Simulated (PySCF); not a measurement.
C₃H₆N₂Si

```xyz
12

C    -0.2379    1.3116    2.3027
C    -0.3654    0.9610    1.1596
Si   -0.4872    0.3546   -0.5994
N    -1.7910   -0.7267   -0.8990
N     0.8903   -0.5784   -1.0891
C     2.0188   -0.7144   -0.5816
H    -0.1388    1.6305    3.3013
H    -0.5955    1.5027   -1.4960
H    -1.6690   -1.7107   -0.7276
H    -2.7272   -0.4403   -0.6706
H     2.3481   -0.2507    0.3552
H     2.7560   -1.3400   -1.0814
```

Geometry: GFN2-xTB.

Level of theory: PySCF 2.14.0, PBE0/pcSseg-1, SCF density, gas phase, non-relativistic.

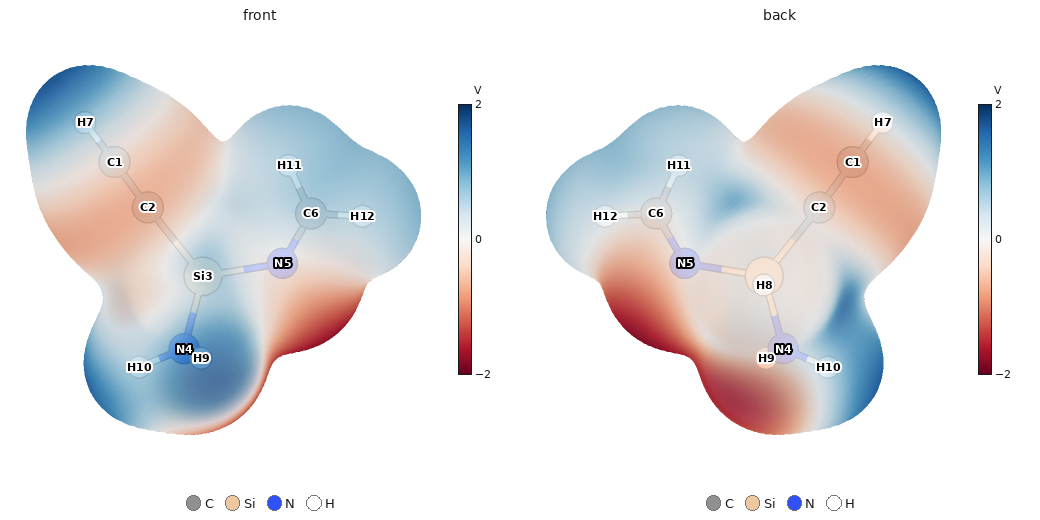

Figure 1. The electrostatic potential painted on the density surface at 0.002 e/bohr³, seen from the front and from behind; the colour scale runs from red (negative) to blue (positive).

> Where is the surface potential most negative and most positive?

The most negative region (about −1.8 V, or −42 kcal/mol for a unit charge) lies over N5, the most positive (about +1.7 V, or +39 kcal/mol for a unit charge) over H7. N5 is a likely acceptor of a hydrogen bond.

> What dipole moment does the calculation give?

Its dipole moment is 2.08 D.

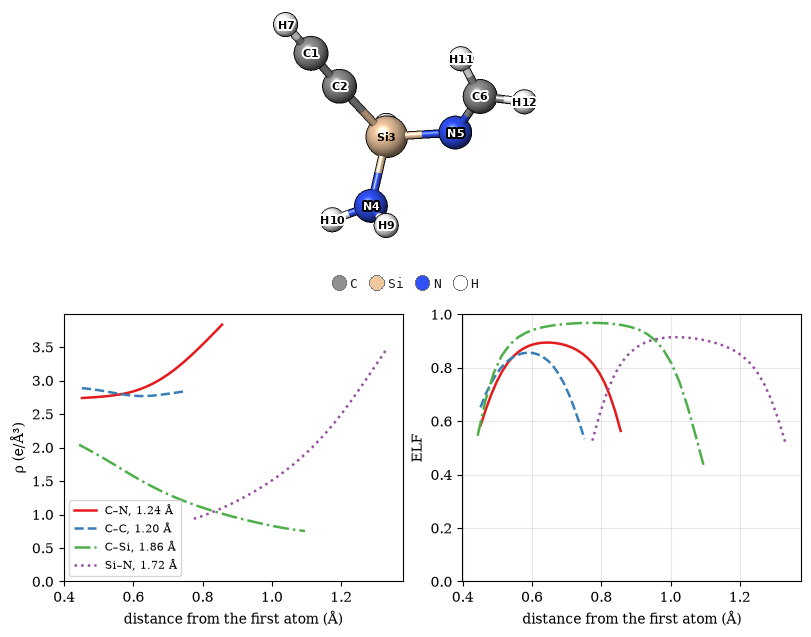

Figure 2. Total electron density and ELF along straight lines between neighbouring atoms. The curves leave out the atomic cores. The structure is drawn too.

> What can be read from the curves?

C–N (1.24 Å): ρ at the midpoint is about 2.9 e/Å³; the ELF peaks at about 0.90 between the atoms: a short, multiple covalent bond.
C–C (1.20 Å): ρ at the midpoint is about 2.8 e/Å³; the ELF peaks at about 0.85 between the atoms; a multiple bond.
C–Si (1.86 Å): ρ at the midpoint is about 0.91 e/Å³; the ELF peaks at about 0.95 between the atoms; localised, covalent bonding.
Si–N (1.72 Å): ρ at the midpoint is about 1.1 e/Å³; the ELF peaks at about 0.90 between the atoms; a shared but strongly polarised pair.

The PBE0/pcSseg-1 NMR shielding run behind this (12 atoms in its input) needed 32 s (wall time) on one thread of Arm Neoverse N1, with a peak memory of 0.67 GiB. The host was shared with other jobs.
